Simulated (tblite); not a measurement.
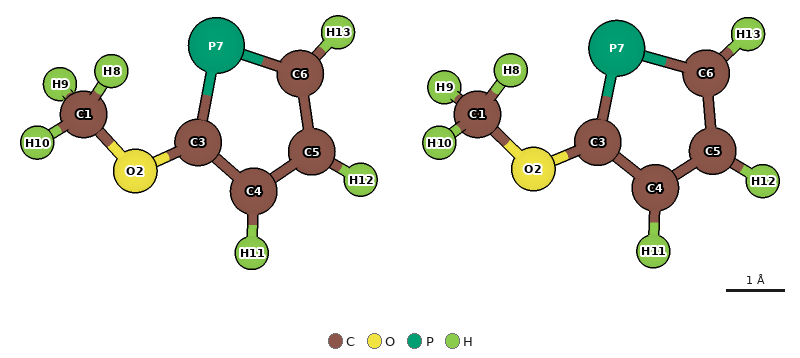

Two geometries of C₅H₆OP (charge −1), drawn at one scale. One is the start of a relaxation, the other its converged end. Style: ball-and-stick. Shown at a tilt.

Method: tblite, GFN2-xTB geometry optimisation, gas phase. 

### Which geometry has the lower energy?

The left one is the relaxed one. The largest move after the best rigid fit is that of H9, 0.29 Å. Largest moves by element: H 0.29 Å, C 0.11 Å, O 0.08 Å, P 0.05 Å. Some distances before and after: C6–P7 1.823 → 1.748 Å, C3–P7 1.698 → 1.756 Å, C4–C5 1.349 → 1.400 Å, C1–O2 1.434 → 1.389 Å. Among the angles between lasting bonds that change: P7–C6–H13 128.0° → 121.7°, C5–C6–P7 107.0° → 113.1°, O2–C1–H8 105.6° → 111.2°. After 49 geometry steps the energy has fallen by 0.452 eV.
